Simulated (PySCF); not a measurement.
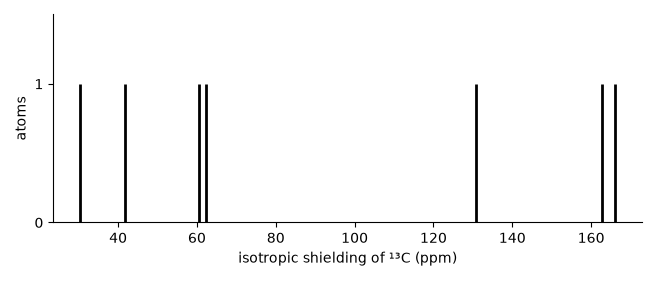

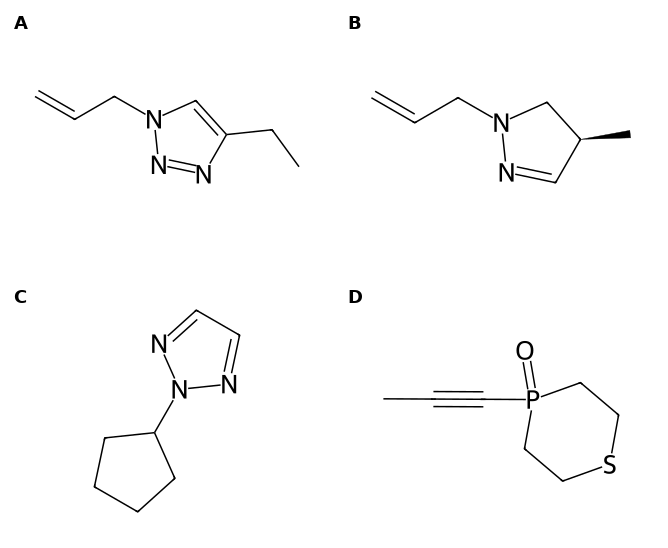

The sticks are computed shieldings of one of the molecules, for one fixed geometry (GFN2-xTB) with near-equal lines merged to their mean. Low shielding means a high chemical shift. Method: GIAO PBE0/pcSseg-1 NMR shielding, non-relativistic, gas phase (PySCF 2.14.0).

Match the spectrum to a structure.

Answer. A, `C=CCn1cc(CC)nn1`. Its 7 C atoms give lines at 30.3, 41.6, 60.5, 62.4, 130.8, 162.7, 166.1 ppm.

The geometry is semi-empirical. Around P such bond lengths and angles can be off by a tenth of an ångström or more and by several degrees, and values that hang on the shape move with them.

Timing: 4 timed runs behind this (PBE0/pcSseg-1 NMR shielding; inputs of 21 atoms) needed 1.7 to 3.4 min of wall time each, on one thread (processor not recorded).
